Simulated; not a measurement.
# Sr3Pt2: a trial structure relaxed

Where does Sr3Pt2 go from the start given, anti-tetradymite type (R-3m, No. 166)?

Method: DFT PBE, scalar-relativistic, plane waves, PAW.

**1. The system as given**

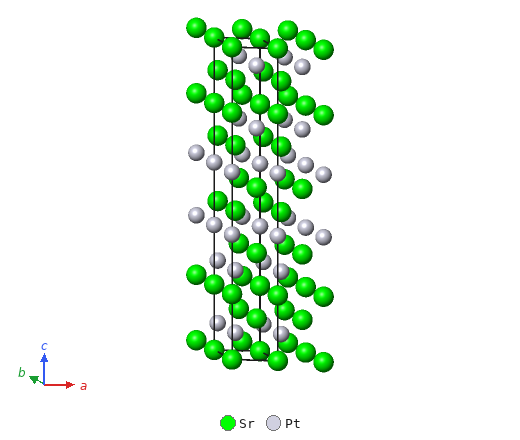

The starting structure, seen slightly off an axis (strontium green, platinum light grey). 2×2×1 cells are drawn. Atoms on the faces are drawn again on the opposite ones. The cell drawn here is the conventional one.

Coordinates:

```cif
data_structure
_symmetry_space_group_name_H-M 'R-3m:H'
_symmetry_Int_Tables_number 166
_cell_length_a 4.2212
_cell_length_b 4.2212
_cell_length_c 29.3514
_cell_angle_alpha 90.000
_cell_angle_beta 90.000
_cell_angle_gamma 120.000
_cell_volume 452.94
loop_
_atom_site_label
_atom_site_type_symbol
_atom_site_symmetry_multiplicity
_atom_site_Wyckoff_symbol
_atom_site_fract_x
_atom_site_fract_y
_atom_site_fract_z
_atom_site_occupancy
Sr1 Sr 3 a 0.00000 0.00000 0.00000 1
Sr2 Sr 6 c 0.00000 0.00000 0.20950 1
Pt1 Pt 6 c 0.33333 0.66667 0.06667 1
```

**2. Quick check of gap, pressure and forces**

Contents of input.yaml:

```yaml
crystal:
  lattice:
    - [2.1106182402, 1.2185660091, 9.7837861663]
    - [-2.1106182402, 1.2185660091, 9.7837861663]
    - [0.0, -2.4371320182, 9.7837861663]
  atoms:
    - { symbol: Sr, position: [0.0, 0.0, 0.0] }
    - { symbol: Sr, position: [0.2095, 0.2095, 0.2095] }
    - { symbol: Sr, position: [0.7905, 0.7905, 0.7905] }
    - { symbol: Pt, position: [0.4, 0.4, 0.4] }
    - { symbol: Pt, position: [0.6, 0.6, 0.6] }
basis:
  ecutwfc: 420
kpoints:
  mp_grid: { grid: [6, 6, 6] }
hamiltonian:
  xc: pbe
scf:
  occupations: { method: gaussian, width: 0.1 }
  lower_state_search: "off"
output:
  forces: true
  stress: true
  eigenvalues: true
```

Started as:

```sh
dft run input.yaml --threads 1 --pin off --max-ram 2560MiB --backend cpu --events-out ev --progress --plain --runs-dir out
```

Standard output, cut to the lines that bear on the results:

```text
[...]
SCF converged after 8 iterations
Free energy (F): -35680.831370 eV
[...]
E sigma→0 (E₀):  -35680.826986 eV
Entropy (-TS):   -0.008768 eV (-1.754 meV/atom)
Fermi energy:    9.912431 eV
[...]
--- Forces (eV/Å), atoms counted from 1 ---
  atom   1  Sr     0.00000000     0.00000000    -0.00000000
  atom   2  Sr     0.00000000     0.00000000     1.88098746
  atom   3  Sr    -0.00000000    -0.00000000    -1.88098746
  atom   4  Pt     0.00000000     0.00000000     0.24095883
  atom   5  Pt    -0.00000000    -0.00000000    -0.24095883
[...]
--- Stress (GPa, compression-positive) ---
        2.971186      -0.000000       0.000000
       -0.000000       2.971186       0.000000
        0.000000      -0.000000       2.097526
  P = ⅓ Tr σ = 2.6800 GPa (26.800 kbar)
--- Band table (eV; the first three rows and the last of 32) ---
[...]
```

Run time: 8.4 s. Hardware: 1 thread of Intel Xeon Platinum 8375C at 2.90GHz (Ice Lake), shared host; peak memory 0.5 GiB.

Read-out: pressure 2.7 GPa, largest force 1.88 eV/Å, gap on this mesh none (metal). Stress or forces are large, so a loose relaxation on a coarse mesh comes first.

**3. A loose first relaxation**

Changes to input.yaml since step 2:

```diff
@@ -24 +24,6 @@
   eigenvalues: true
+relax:
+  adjacent_minimum: "off"
+  f_tol: 0.04
+  max_steps: 70
+  cell: { stress_tol: 0.4 }
```

Started as:

```sh
dft run input.yaml --threads 1 --pin off --max-ram 2560MiB --backend cpu --events-out ev --progress --plain --runs-dir out
```

Standard output:

```text
Warning: RAYON_NUM_THREADS=1 ignored (pool sized by the plan → 1); use --threads N
basis.fft_grid_basis auto: the FFT boxes are laid along the combinations [[1, 0, -1], [0, 1, -1], [0, 0, 1]] of the cell's own vectors, 4.221, 4.221 and 10.083 Å long. The dense box has 30×30×72 points. Along the cell's own vectors, as sized, it would have 72×72×72, 5.76 times as many. Of the 12 symmetry operations that the crystal satisfies within crystal.symmetry.tolerance (time reversal apart; of a slab, those that keep its plane) the dense box along the cell's own vectors carries 12, and the one as laid loses 8 of those. basis.fft_grid_basis: typed keeps the cell's own vectors: state it where this run's energies or levels are differenced outside the engine with another run's, or held beside a run that keeps those vectors.
Engine: dft, x86_64-unknown-linux-gnu
Pseudopotentials: kind: paw
Pseudopotential: Sr, paw, valence charge 10, recommended cutoff 420 eV (normal), Sr.paw
Pseudopotential: Pt, paw, valence charge 18, recommended cutoff 420 eV (normal), Pt.paw
Functional definition: PBE
  parameter kappa = 0.804
  parameter beta = 0.06672455060314922
  exchange = pbe_x(kappa = kappa, mu = beta*pi^2/3)
  correlation = pbe_c(beta = beta)
Crystal: 5 atoms, lattice volume = 150.979 Å³
Basis set: ecut = 420 eV, 2937 PW (Γ), FFT grids on a1−a3, a2−a3, a3, exchange–correlation on 60×60×144 points (8 copies of the dense FFT grid, shifted against one another)
Bands: 40, of which v1, the nominal top of the filled ones, is band 33 counted from 1 (32 counted from 0)
Symmetry: 12 space group operations
Space group: R-3m (ITA 166), of the structure as read, at distance tolerance 5.3e-5 Å
k-points: 32 of 216
Non-local potential: Sr, projectors of the file, l = 0: 3, l = 1: 2, l = 2: 2
Non-local potential: Pt, projectors of the file, l = 0: 3, l = 1: 2, l = 2: 2, l = 3: 1
PAW form: soft (Blöchl's): semilocal exchange-correlation on the pseudo side does not see the compensation charge
PAW one-centre angular grid: Sr, 110 points (default); XC on 64 Gauss nodes
PAW one-centre angular grid: Pt, 590 points (default); XC on 64 Gauss nodes
Initial density: superposition of atomic densities (neutral atoms: chi_scale 0, normalization atom), corrected by the library's trained network
Initial wavefunctions: pseudopotential atomic-orbital guess
Functional: x = pbe(κ = 0.804, μ = 0.2195149727645171), c = pbe(β = 0.06672455060314922)
SCF iter   1: F=—  HF=-35680.830813 eV  |F-HF|=—  |Δ(HF+E_count)|=         —  Δρ=2.69e-3  dr2=2.26e-2  ethr=1.77e-3  ⟨swp⟩=11.0  Hψ=6785  notcnv=0
preconditioner: auto → Kerker (q_TF=auto, 2.377 Å⁻¹)  [metal: Δε(μ)=0.057 eV  Ē_g=10.251 eV  σ=0.100 eV  W_gap=0.30  n_scr=36 (ndim 8)  ℏωp=20.0 eV  f_vac=0.000  D(μ)=1.74/eV (n_scr^D=4)]
SCF iter   2: F=—  HF=-35680.833984 eV  |F-HF|=—  |Δ(HF+E_count)|=   3.17e-3  Δρ=1.68e-3  dr2=1.64e-2  ethr=3.43e-5  ⟨swp⟩=2.5  Hψ=2103  notcnv=0
SCF iter   3: F=—  HF=-35680.832401 eV  |F-HF|=—  |Δ(HF+E_count)|=   1.58e-3  Δρ=9.31e-4  dr2=5.62e-3  ethr=2.48e-5  ⟨swp⟩=1.2  Hψ=1243  notcnv=0
SCF iter   4: F=—  HF=-35680.831563 eV  |F-HF|=—  |Δ(HF+E_count)|=   8.38e-4  Δρ=6.12e-4  dr2=1.60e-3  ethr=8.51e-6  ⟨swp⟩=2.2  Hψ=1730  notcnv=0
SCF iter   5: F=—  HF=-35680.831367 eV  |F-HF|=—  |Δ(HF+E_count)|=   1.96e-4  Δρ=1.21e-4  dr2=1.53e-4  ethr=2.43e-6  ⟨swp⟩=2.0  Hψ=1520  notcnv=0
SCF iter   6: F=—  HF=-35680.831355 eV  |F-HF|=—  |Δ(HF+E_count)|=   1.24e-5  Δρ=6.91e-5  dr2=2.15e-5  ethr=2.33e-7  ⟨swp⟩=2.1  Hψ=1662  notcnv=0
SCF iter   7: F=—  HF=-35680.831370 eV  |F-HF|=—  |Δ(HF+E_count)|=   1.56e-5  Δρ=1.78e-5  dr2=9.82e-7  ethr=3.25e-8  ⟨swp⟩=2.1  Hψ=1698  notcnv=0
SCF iter   8: F=-35680.831370 eV  HF=-35680.831370 eV  |F-HF|=1.07e-8  |Δ(HF+E_count)|=   2.57e-8  Δρ=4.23e-6  dr2=4.44e-8  ethr=1.52e-10  ⟨swp⟩=9.8  Hψ=6998  notcnv=0
SCF 1 converged in 8 iterations: F = -35680.831370 eV  dr2 = 4.44e-8
relax step   1: F+E_penalty+E_count = -35680.83137018 eV  Δ(F+E_penalty+E_count) = +0.000e0 eV  max|allowed force component| = 1.881e0 eV/Å  Δτ_max = 0.0000 Å  P = +2.680 GPa  Ω = 150.979 Å³  (8 SCF iters, dr2 threshold 1.00e-7 eV, accepted)
Crystal: 5 atoms, lattice volume = 156.580 Å³
Basis set: ecut = 420 eV, 3051 PW (Γ), FFT grids on a1−a3, a2−a3, a3, exchange–correlation on 60×60×144 points (8 copies of the dense FFT grid, shifted against one another)
Initial density: handed on by an earlier stage of this run
Initial wavefunctions: those handed on with the density
iter 1 solved again at ethr=2.84e-3 eV; its pass at ethr=3.10e-3 eV (dr2=1.88e0 eV) is discarded
SCF iter   1: F=—  HF=-35681.653092 eV  |F-HF|=—  |Δ(HF+E_count)|=         —  Δρ=1.25e-2  dr2=1.80e0  ethr=2.84e-3  ⟨swp⟩=1.0  Hψ=7399  notcnv=0
preconditioner: auto → Kerker (q_TF=auto, 2.362 Å⁻¹)  [metal: Δε(μ)=0.087 eV  Ē_g=10.508 eV  σ=0.100 eV  W_gap=0.41  n_scr=36 (ndim 8)  ℏωp=19.7 eV  f_vac=0.000  D(μ)=1.89/eV (n_scr^D=4)]
SCF iter   2: F=—  HF=-35681.499540 eV  |F-HF|=—  |Δ(HF+E_count)|=   1.54e-1  Δρ=6.84e-3  dr2=7.33e-1  ethr=2.73e-3  ⟨swp⟩=1.0  Hψ=1280  notcnv=0
SCF iter   3: F=—  HF=-35681.411685 eV  |F-HF|=—  |Δ(HF+E_count)|=   8.79e-2  Δρ=2.92e-3  dr2=1.20e-1  ethr=1.11e-3  ⟨swp⟩=3.0  Hψ=1819  notcnv=0  defer=42
SCF iter   4: F=—  HF=-35681.399542 eV  |F-HF|=—  |Δ(HF+E_count)|=   1.21e-2  Δρ=1.18e-3  dr2=3.12e-3  ethr=1.81e-4  ⟨swp⟩=2.4  Hψ=1631  notcnv=0  defer=42
SCF iter   5: F=—  HF=-35681.399350 eV  |F-HF|=—  |Δ(HF+E_count)|=   1.91e-4  Δρ=3.00e-4  dr2=7.32e-4  ethr=4.73e-6  ⟨swp⟩=2.0  Hψ=1935  notcnv=0  defer=42
SCF iter   6: F=—  HF=-35681.399293 eV  |F-HF|=—  |Δ(HF+E_count)|=   5.72e-5  Δρ=1.19e-4  dr2=5.39e-5  ethr=1.11e-6  ⟨swp⟩=2.1  Hψ=1894  notcnv=0  defer=42
SCF iter   7: F=—  HF=-35681.399287 eV  |F-HF|=—  |Δ(HF+E_count)|=   6.02e-6  Δρ=2.41e-5  dr2=1.51e-6  ethr=8.17e-8  ⟨swp⟩=2.0  Hψ=1755  notcnv=0  defer=42
SCF iter   8: F=-35681.399287 eV  HF=-35681.399287 eV  |F-HF|=1.57e-8  |Δ(HF+E_count)|=   4.38e-7  Δρ=7.57e-6  dr2=1.32e-7  ethr=7.58e-10  ⟨swp⟩=12.3  Hψ=6407  notcnv=0
SCF 2 converged in 8 iterations: F = -35681.399287 eV  dr2 = 1.32e-7
relax step   2: F+E_penalty+E_count = -35681.39928728 eV  Δ(F+E_penalty+E_count) = -5.679e-1 eV  max|allowed force component| = 5.750e-1 eV/Å  Δτ_max = 0.1948 Å  P = +2.595 GPa  Ω = 156.580 Å³  energy of the carried Pulay correction = -5.227e-4 eV  (8 SCF iters, dr2 threshold 5.00e-7 eV, accepted)
Crystal: 5 atoms, lattice volume = 165.236 Å³
Basis set: ecut = 420 eV, 3231 PW (Γ), FFT grids on a1−a3, a2−a3, a3, exchange–correlation on 60×60×144 points (8 copies of the dense FFT grid, shifted against one another)
iter 1 solved again at ethr=1.64e-3 eV; its pass at ethr=3.10e-3 eV (dr2=1.08e0 eV) is discarded
SCF iter   1: F=—  HF=-35681.844672 eV  |F-HF|=—  |Δ(HF+E_count)|=         —  Δρ=1.32e-2  dr2=1.05e0  ethr=1.64e-3  ⟨swp⟩=1.0  Hψ=7353  notcnv=0
preconditioner: auto → Kerker (q_TF=auto, 2.341 Å⁻¹)  [metal: Δε(μ)=0.026 eV  Ē_g=10.457 eV  σ=0.100 eV  W_gap=0.14  n_scr=36 (ndim 8)  ℏωp=19.2 eV  f_vac=0.000  D(μ)=1.99/eV (n_scr^D=4)]
SCF iter   2: F=—  HF=-35681.722048 eV  |F-HF|=—  |Δ(HF+E_count)|=   1.23e-1  Δρ=6.89e-3  dr2=4.04e-1  ethr=1.59e-3  ⟨swp⟩=1.2  Hψ=1288  notcnv=0
SCF iter   3: F=—  HF=-35681.668609 eV  |F-HF|=—  |Δ(HF+E_count)|=   5.34e-2  Δρ=2.11e-3  dr2=8.69e-2  ethr=6.12e-4  ⟨swp⟩=2.8  Hψ=1728  notcnv=0  defer=43
SCF iter   4: F=—  HF=-35681.661359 eV  |F-HF|=—  |Δ(HF+E_count)|=   7.25e-3  Δρ=8.45e-4  dr2=4.73e-3  ethr=1.32e-4  ⟨swp⟩=1.9  Hψ=1266  notcnv=0  defer=43
SCF iter   5: F=—  HF=-35681.661391 eV  |F-HF|=—  |Δ(HF+E_count)|=   3.21e-5  Δρ=2.27e-4  dr2=2.05e-4  ethr=7.16e-6  ⟨swp⟩=2.1  Hψ=1629  notcnv=0  defer=43
SCF iter   6: F=—  HF=-35681.661382 eV  |F-HF|=—  |Δ(HF+E_count)|=   8.61e-6  Δρ=7.81e-5  dr2=1.86e-5  ethr=3.11e-7  ⟨swp⟩=2.4  Hψ=1864  notcnv=0  defer=45
SCF iter   7: F=—  HF=-35681.661383 eV  |F-HF|=—  |Δ(HF+E_count)|=   1.07e-6  Δρ=2.64e-5  dr2=2.21e-6  ethr=2.82e-8  ⟨swp⟩=2.3  Hψ=1757  notcnv=0  defer=45
SCF iter   8: F=-35681.661384 eV  HF=-35681.661384 eV  |F-HF|=4.34e-8  |Δ(HF+E_count)|=   4.79e-7  Δρ=8.17e-6  dr2=1.61e-7  ethr=7.58e-10  ⟨swp⟩=12.1  Hψ=6321  notcnv=0
SCF 3 converged in 8 iterations: F = -35681.661384 eV  dr2 = 1.61e-7
relax step   3: F+E_penalty+E_count = -35681.66138392 eV  Δ(F+E_penalty+E_count) = -2.621e-1 eV  max|allowed force component| = 4.232e-1 eV/Å  Δτ_max = 0.1642 Å  P = +1.584 GPa  Ω = 165.236 Å³  energy of the carried Pulay correction = -1.294e-3 eV  (8 SCF iters, dr2 threshold 5.00e-7 eV, accepted)
[... 13 lines left out ...]
relax step   4: F+E_penalty+E_count = -35681.77141111 eV  Δ(F+E_penalty+E_count) = -1.100e-1 eV  max|allowed force component| = 2.382e-1 eV/Å  Δτ_max = 0.1081 Å  P = +0.282 GPa  Ω = 174.337 Å³  energy of the carried Pulay correction = -2.061e-3 eV  (8 SCF iters, dr2 threshold 5.00e-7 eV, accepted)
[... 13 lines left out ...]
relax step   5: F+E_penalty+E_count = -35681.79017395 eV  Δ(F+E_penalty+E_count) = -1.876e-2 eV  max|allowed force component| = 7.612e-2 eV/Å  Δτ_max = 0.0669 Å  P = +0.018 GPa  Ω = 177.332 Å³  energy of the carried Pulay correction = -2.304e-3 eV  (8 SCF iters, dr2 threshold 5.00e-7 eV, accepted)
[... 11 lines left out ...]
relax step   6: F+E_penalty+E_count = -35681.79121603 eV  Δ(F+E_penalty+E_count) = -1.042e-3 eV  max|allowed force component| = 2.692e-2 eV/Å  Δτ_max = 0.0139 Å  P = -0.022 GPa  Ω = 177.613 Å³  energy of the carried Pulay correction = -2.327e-3 eV  (7 SCF iters, dr2 threshold 3.62e-7 eV, accepted)
Basis set: ecut = 420 eV, 3503 PW (Γ), FFT grids on a1−a3, a2−a3, a3, exchange–correlation on 60×60×150 points (8 copies of the dense FFT grid, shifted against one another)
Initial wavefunctions: pseudopotential atomic-orbital guess (no wavefunctions were taken with the density)
iter 1 solved again at ethr=7.26e-7 eV; its pass at ethr=3.10e-3 eV (dr2=4.79e-4 eV) is discarded
SCF iter   1: F=—  HF=-35681.792478 eV  |F-HF|=—  |Δ(HF+E_count)|=         —  Δρ=2.65e-4  dr2=7.06e-6  ethr=7.26e-7  ⟨swp⟩=3.5  Hψ=10010  notcnv=0
preconditioner: auto → Kerker (q_TF=auto, 2.313 Å⁻¹)  [metal: Δε(μ)=0.018 eV  Ē_g=10.279 eV  σ=0.100 eV  W_gap=0.10  n_scr=42 (ndim 8)  ℏωp=18.5 eV  f_vac=0.000  D(μ)=1.70/eV (n_scr^D=4)]
SCF iter   2: F=—  HF=-35681.793312 eV  |F-HF|=—  |Δ(HF+E_count)|=   8.34e-4  Δρ=1.36e-4  dr2=1.78e-6  ethr=1.07e-8  ⟨swp⟩=2.2  Hψ=2037  notcnv=0
SCF iter   3: F=—  HF=-35681.793976 eV  |F-HF|=—  |Δ(HF+E_count)|=   6.64e-4  Δρ=1.05e-5  dr2=1.51e-7  ethr=2.69e-9  ⟨swp⟩=2.0  Hψ=2339  notcnv=0
SCF iter   4: F=—  HF=-35681.793976 eV  |F-HF|=—  |Δ(HF+E_count)|=   4.30e-7  Δρ=2.25e-6  dr2=7.02e-9  ethr=2.29e-10  ⟨swp⟩=2.0  Hψ=1630  notcnv=0
SCF iter   5: F=-35681.793976 eV  HF=-35681.793976 eV  |F-HF|=1.15e-9  |Δ(HF+E_count)|=   3.39e-9  Δρ=5.04e-7  dr2=1.91e-9  ethr=4.85e-12  ⟨swp⟩=7.7  Hψ=5637  notcnv=0
SCF 7 converged in 5 iterations: F = -35681.793976 eV  dr2 = 1.91e-9
relax step   7: F+E_penalty+E_count = -35681.79397637 eV  Δ(F+E_penalty+E_count) = -2.760e-3 eV  max|allowed force component| = 2.672e-2 eV/Å  Δτ_max = 0.0000 Å  P = -0.002 GPa  Ω = 177.613 Å³  stress off target by 8.33e-2 GPa  SCF on the basis re-selected at this cell (its energy is not comparable with the rows above)  (5 SCF iters)
basis re-selected at this cell: Δ(F+E_penalty+E_count) = -2.760e-3 eV, ΔP = +0.020 GPa vs the last step (what re-selecting the basis moved, of the pressure what is left beyond the Pulay correction that the steps carried, after the strain that the cell walked since its last selection, with what the two solves' SCF thresholds leave and, on support functions, any second-order correction that the steps lacked; it is no measure of the basis error at this ecutwfc). The dense FFT grid was sized anew with the basis: this SCF ran on 30×30×75 points, the steps before it on 30×30×72, so part of this shift can come from that change (see relax.cell in the input reference). This SCF's stress stands 8.33e-2 GPa from its target on what of the cell is left free (relax.cell.stress_tol is 4.00e-1 GPa) and its largest allowed force component is 2.67e-2 eV/Å (relax.f_tol is 4.00e-2 eV/Å): within both
SCF converged after 5 iterations
Free energy (F): -35681.793976 eV
Harris-Foulkes:  -35681.793976 eV  (|F-HF|=1.15e-9)
Internal energy: -35681.785492 eV  (E = F + TS)
E sigma→0 (E₀):  -35681.789734 eV
Entropy (-TS):   -0.008485 eV (-1.697 meV/atom)
Fermi energy:    8.066618 eV
--- Per-component energies (eV) ---
  E_band       = -1055.925812
  E_kinetic    = 2018.236732
  E_local      = -9447.685041  (includes V_loc(G=0)·N_el)
  E_nonlocal   = 1009.788839
  E_hartree    = 3580.771832
  E_xc         = -1042.971203
  E_vxc        = -1090.572188  (∫ρ·V_xc dr)
  E_paw        = -26995.724263  (= ΣΔE_a)
  E_vpaw       = -707.241602  (= ΣTr[D̂ρ^β])
  E_aug_tail   = 0.000389  (compensation charges beyond the density's cutoff)
  E_ewald      = -4804.202776
  E_smearing   = -0.008485  (= −TS)
  E_closure    = -0.000000  (closes the sum)
  Σ components = -35681.793976   (vs F -35681.793976, Δ=0.00e0)
--- Forces (eV/Å), atoms counted from 1 ---
  atom   1  Sr     0.00000000     0.00000000    -0.00000000
  atom   2  Sr     0.00000000    -0.00000000    -0.01627927
  atom   3  Sr    -0.00000000     0.00000000     0.01627927
  atom   4  Pt     0.00000000     0.00000000    -0.02671612
  atom   5  Pt     0.00000000    -0.00000000     0.02671612
  max |Σ_I F_I| component: 6.94e-18 eV/Å
--- Stress (GPa, compression-positive) ---
        0.038580      -0.000000      -0.000000
       -0.000000       0.038580       0.000000
       -0.000000       0.000000      -0.083291
  P = ⅓ Tr σ = -0.0020 GPa (-0.020 kbar)
--- Band table (eV; the first three rows and the last of 32) ---
  k-point 0: bands = ["-89.1550", "-89.1550", "-43.4285", "-43.4285", "-43.4285", "-43.4285", "-43.4174", "-43.4169", "-27.4169", "-27.4145", "-26.7862", "-9.5281", "-9.4947", "-9.4128", "-9.4128", "-9.4084", "-9.4084", "-8.8759", "-8.7988", "-8.7988", "3.3822", "4.5966", "5.5579", "5.5579", "5.5941", "5.6425", "5.6425", "5.7577", "5.7852", "5.7852", "5.9574", "5.9574", "6.3118", "8.9336", "9.5988", "10.3452", "10.3452", "11.3344", "11.3344", "12.6552"]
  k-point 1: bands = ["-89.1550", "-89.1550", "-43.4287", "-43.4287", "-43.4286", "-43.4285", "-43.4173", "-43.4169", "-27.4150", "-27.4129", "-26.7844", "-9.5216", "-9.4909", "-9.4434", "-9.4395", "-9.4207", "-9.4147", "-8.8724", "-8.8332", "-8.8072", "3.7458", "4.7857", "5.4798", "5.6070", "5.6221", "5.6242", "5.7249", "5.7465", "5.8289", "5.8557", "5.9442", "6.0067", "6.9133", "8.9389", "9.2466", "10.4012", "10.5652", "10.6356", "11.3645", "11.8010"]
  k-point 2: bands = ["-89.1550", "-89.1550", "-43.4292", "-43.4292", "-43.4287", "-43.4286", "-43.4172", "-43.4169", "-27.4111", "-27.4097", "-26.7809", "-9.5183", "-9.5115", "-9.4948", "-9.4716", "-9.4360", "-9.4279", "-8.8997", "-8.8663", "-8.8237", "4.6390", "5.1774", "5.2838", "5.6760", "5.7087", "5.7417", "5.7880", "5.9315", "6.0204", "6.0304", "6.0941", "6.1540", "7.7748", "8.3111", "8.9315", "9.8015", "10.2516", "10.5647", "10.6537", "11.1895"]
  k-point 31: bands = ["-89.1550", "-89.1550", "-43.4285", "-43.4285", "-43.4285", "-43.4285", "-43.4174", "-43.4169", "-27.4169", "-27.4146", "-26.7862", "-9.5413", "-9.4801", "-9.4137", "-9.4137", "-9.4075", "-9.4075", "-8.8773", "-8.7989", "-8.7989", "3.5042", "4.2949", "5.5626", "5.5626", "5.6085", "5.6399", "5.6399", "5.6562", "5.7833", "5.7833", "5.9562", "5.9562", "7.2185", "7.7014", "10.3831", "10.3831", "10.5275", "11.3275", "11.3275", "12.1526"]
--- Relaxed structure (6 steps of the walk, 6 accepted, 1 SCFs on fresh bases) ---
  F+E_penalty+E_count = -35681.79397637 eV   max|allowed force component| = 2.672e-2 eV/Å   (the final SCF, on the basis selected at the relaxed cell)
  cell:  # Å, volume = 177.6129 Å³
    - [2.195334736550014, 1.2674771011084873, 10.638546142852393]
    - [-2.195334736550014, 1.2674771011084873, 10.638546142852393]
    - [-5.176925989638551e-33, -2.5349542022169747, 10.638546142852393]
  atoms:
    - { symbol: Sr, position: [5.673790318768883e-19, 5.673790318768875e-19, 5.673790318768879e-19] }
    - { symbol: Sr, position: [0.22738950321437526, 0.22738950321437526, 0.22738950321437526] }
    - { symbol: Sr, position: [0.7726104967856249, 0.7726104967856249, 0.7726104967856249] }
    - { symbol: Pt, position: [0.39056489644669257, 0.39056489644669257, 0.39056489644669257] }
    - { symbol: Pt, position: [0.6094351035533075, 0.6094351035533075, 0.6094351035533075] }
```

Wall time 66 s (1 thread of Intel Xeon Platinum 8375C at 2.90GHz (Ice Lake), shared host); peak memory 0.54 GiB.

Relaxation path:

```csv
step,energy from step 1 (eV/cell),largest force component (eV/Å),pressure (GPa),volume (Å³)
1,0.0000,1.8810,2.68,150.98
2,-0.5679,0.5750,2.59,156.58
3,-0.8300,0.4232,1.58,165.24
4,-0.9400,0.2382,0.28,174.34
5,-0.9588,0.0761,0.02,177.33
6,-0.9598,0.0269,-0.02,177.61
7,-0.9626,0.0267,0.00,177.61
```

Step 1 is the start. Step 7 repeats the geometry before it on a plane-wave basis chosen anew for that cell, so its energy need not be comparable with the rows above.

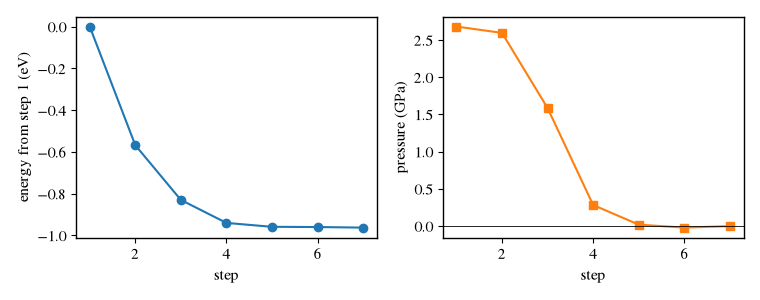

Energy and pressure along the relaxation.

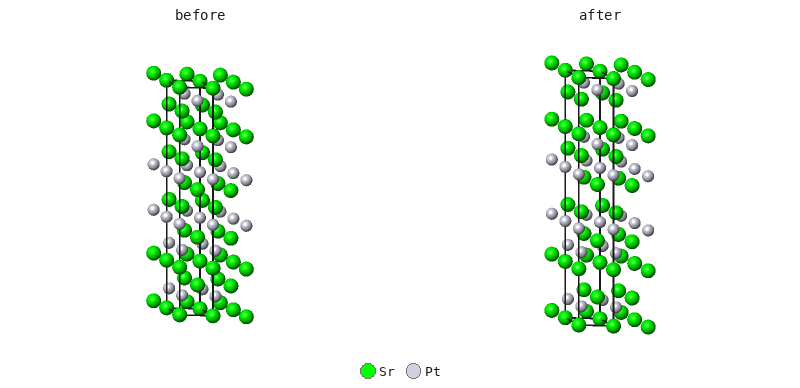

The structure before (left) and after (right) the relaxation, drawn at the same scale.

Lengths and angles in the start's conventional setting:

|  | before | after | change |
| --- | --- | --- | --- |
| a (Å) | 4.221 | 4.391 | +4.0 % |
| b (Å) | 4.221 | 4.391 | +4.0 % |
| c (Å) | 29.351 | 31.916 | +8.7 % |
| volume (Å³/atom) | 30.20 | 35.52 | +17.6 % |
| shortest distance (Å) | 2.959 | 2.974 | +0.5 % |
| space group (0.01 Å) | R-3m | R-3m | same |

The run keeps the 12 symmetry operations of the start, so it could not have lowered the symmetry.

[end of part 1 of 2]
